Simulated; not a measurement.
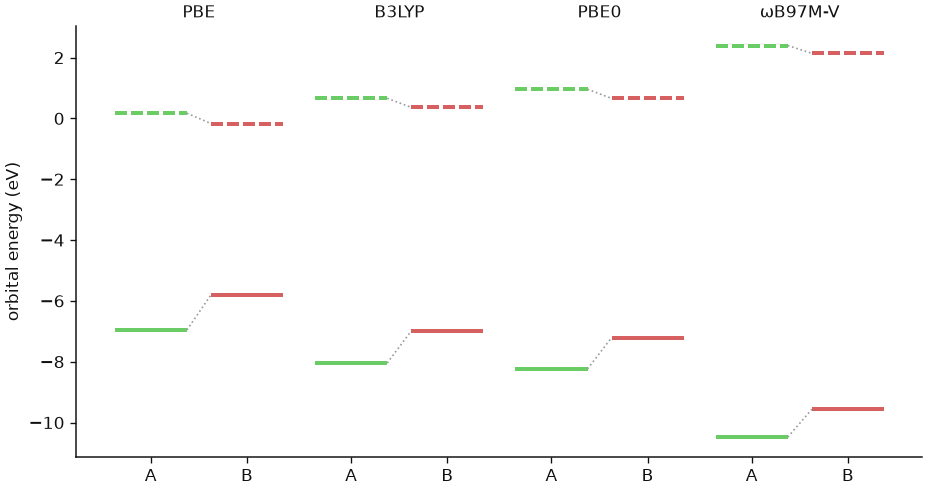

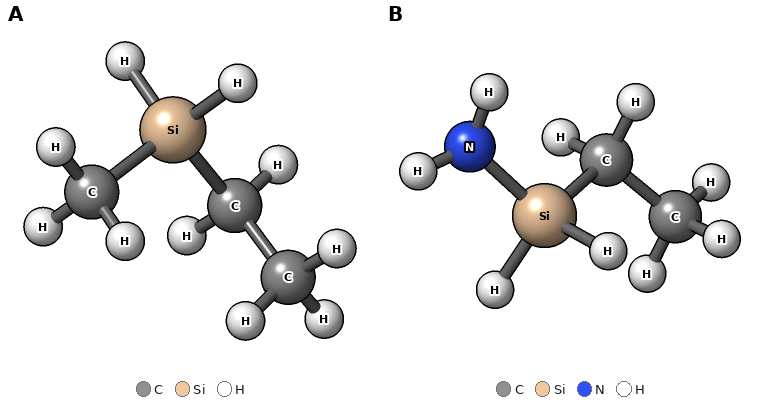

One change: A, C₃H₁₀Si (SMILES CC[SiH2]C), becomes B, C₂H₉NSi (SMILES CC[SiH2]N). CH₃ on Si is replaced by NH₂. HOMO (solid) and LUMO (dashed) computed in def2-TZVPP at PBE0-D4/def2-TZVP geometries, both minima by their frequencies, gas phase. Empty levels above zero depend strongly on the basis.

Q: What does the change do to HOMO and LUMO?

A: PBE: the HOMO rises by 1.15 eV, the LUMO falls by 0.34 eV, and the separation goes from 7.13 to 5.64 eV. B3LYP: the HOMO rises by 1.05 eV, the LUMO falls by 0.30 eV, and the separation goes from 8.70 to 7.35 eV. PBE0: the HOMO rises by 1.03 eV, the LUMO falls by 0.30 eV, and the separation goes from 9.19 to 7.87 eV. ωB97M-V: the HOMO rises by 0.92 eV, the LUMO falls by 0.26 eV, and the separation goes from 12.87 to 11.70 eV.

Q: Do the functionals agree on the effect?

A: They agree on the direction for both levels; the HOMO shift lies between 0.92 and 1.15 eV and the LUMO shift between −0.34 and −0.26 eV, while the separations themselves differ by up to 6.1 eV between functionals.

Note: one conformer of each flexible molecule.
